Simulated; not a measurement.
```xyz
4
charge 0, multiplicity 1
C     0.1555   -0.5421    0.2004
C    -0.1555    0.5421   -0.2004
H     0.4245   -1.4795    0.5470
H    -0.4125    1.4379   -0.5316
```

Geometry: moved along internal coordinates away from the minimum.

Work out the structure from the coordinates.

The molecule is C2H2. SMILES: `C#C`. Among its groups: alkyne. All atoms lie on one line. Coordination: 2 C linear.

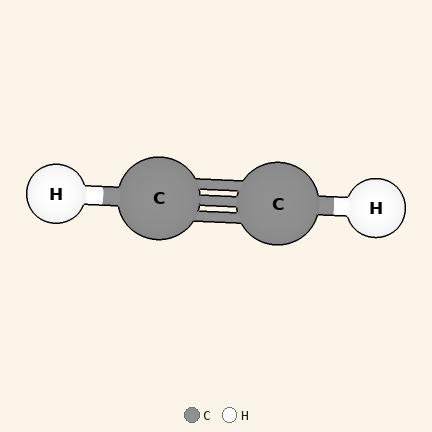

(Drawn from a calculation with the program.)

Time and hardware: the PBE0-D4/def2-TZVPP run behind this (4 atoms in its input) took 0.25 s (wall time) on 2 threads (processor not recorded). The program was a development build.
